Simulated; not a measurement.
# Single-point calculation, with input and output: SiNH3Cl2

System: SiNH3Cl2.
Method: CCSD/cc-pVDZ, RHF.

The geometry comes from this level: PBE0-D4/def2-TZVP.

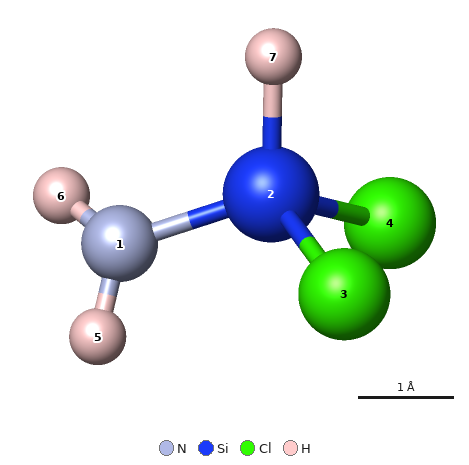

The structure (ball-and-stick view, seen at a tilt; atoms are numbered from 1 in the order of the input). Bond lengths as drawn: Cl–Si 2.04 to 2.06 Å, H–N 1.01 Å, H–Si 1.47 Å and N–Si 1.69 Å.

Input
```yaml
crystal:
  periodic: [false, false, false]
  atoms:
    - {symbol: "N", position_ang: [-0.051800, 1.099600, -0.066300]}
    - {symbol: Si, position_ang: [0.221700, -0.569500, -0.034800]}
    - {symbol: Cl, position_ang: [0.681000, -1.079600, 1.887200]}
    - {symbol: Cl, position_ang: [-1.383000, -1.725700, -0.595200]}
    - {symbol: H, position_ang: [-0.591000, 1.544900, 0.658900]}
    - {symbol: H, position_ang: [-0.138200, 1.580900, -0.947500]}
    - {symbol: H, position_ang: [1.322600, -0.918600, -0.947800]}
basis:
  gaussian:
    orbitals: cc-pVDZ
scf:
  omitted_lower_state_checks: [cluster_reference, increment]
correlation:
  method: ccsd
  frozen_orbitals: {Cl: 5, H: 0, "N": 1, Si: 5}
accuracy: high
```

Machine: 1 thread of Arm Neoverse V2, 24 GiB of memory available, shared host.

Launch command:
```bash
dft run input.yaml --threads 1 --pin off --max-ram 2610MiB --events-out events.jsonl --progress --plain --runs-dir runs
```

The program's output
```
Functional definition: HF
  name "HF"
  exchange = exact_x
  correlation = 0
these checks for a lower state are left out or cut short: cluster_reference, increment
1922 factors; integrals over basis functions are off by at most 4.0e-9 eV
mean field evaluation 1: about -34400.4372 eV, gradient 3.0e1 eV
mean field evaluation 2: about -34400.4495 eV, gradient 3.0e1 eV
mean field evaluation 4: about -34402.6011 eV, gradient 2.3e0 eV
mean field evaluation 8: about -34402.6212 eV, gradient 9.1e-5 eV
mean field -34402.62119530 eV, -1264.2730099931 hartree, gradient 9.8e-9 eV, S^2 0.000000; 0 other end points of the search recorded, 0 dependent functions left out
16 core orbitals not correlated: weight in the atoms' cores, before any rotation towards them, 1.000 or more for the frozen orbitals, at most 0.000 for the correlated occupied ones
reference -34402.62119530 eV, -1264.2730099931 hartree; 13, 13 occupied and 54, 54 virtual orbitals, 1922 factors
second order -14.49681908 eV of doubles, -0.00000000 eV of singles
cycle   1  -15.28365060 eV  change   -7.9e-1 eV  update   7.3e-2
cycle   2  -15.58813389 eV  change   -3.0e-1 eV  update   2.1e-2
cycle   3  -15.64068123 eV  change   -5.3e-2 eV  update   8.8e-3
cycle   4  -15.63848833 eV  change    2.2e-3 eV  update   2.0e-3
cycle   5  -15.63812147 eV  change    3.7e-4 eV  update   7.2e-4
cycle   6  -15.63804399 eV  change    7.7e-5 eV  update   2.2e-4
cycle   7  -15.63802210 eV  change    2.2e-5 eV  update   7.5e-5
cycle   8  -15.63803472 eV  change   -1.3e-5 eV  update   2.1e-5
cycle   9  -15.63803115 eV  change    3.6e-6 eV  update   6.1e-6
cycle  10  -15.63802845 eV  change    2.7e-6 eV  update   2.1e-6
cycle  11  -15.63802940 eV  change   -9.5e-7 eV  update   8.2e-7
cycle  12  -15.63802981 eV  change   -4.1e-7 eV  update   3.1e-7
cycle  13  -15.63803003 eV  change   -2.2e-7 eV  update   1.2e-7
cycle  14  -15.63803004 eV  change   -1.6e-8 eV  update   4.5e-8
cycle  15  -15.63803002 eV  change    2.1e-8 eV  update   2.7e-8
cycle  16  -15.63803002 eV  change    7.8e-9 eV  update   2.0e-8
cycle  17  -15.63802985 eV  change    1.7e-7 eV  update   1.1e-7
cycle  18  -15.63802984 eV  change    1.1e-8 eV  update   2.5e-8
cycle  19  -15.63802983 eV  change    8.8e-9 eV  update   6.2e-9
cycle  20  -15.63802982 eV  change    1.9e-9 eV  update   2.1e-9
Total energy: -34418.25922512 eV, -1264.8476969893 hartree
Checks for a lower state left out: cluster_reference, increment
```

Key numbers

```json
{"quantity": "outcome", "value": "converged"}
{"quantity": "total energy", "value": "−1264.847697 hartree"}
{"quantity": "SCF energy", "value": "−1264.273010 hartree"}
{"quantity": "MP2 energy", "value": "−1264.805758 hartree"}
{"quantity": "CCSD energy", "value": "−1264.847697 hartree"}
{"quantity": "correlation energy", "value": "−0.574687 hartree"}
{"quantity": "basis functions", "value": "83"}
{"quantity": "T1 diagnostic", "value": "0.009"}
{"quantity": "SCF solution under orbital rotations", "value": "stable"}
{"quantity": "wall time", "value": "9.3 s"}
{"quantity": "peak memory", "value": "0.39 GiB"}
```
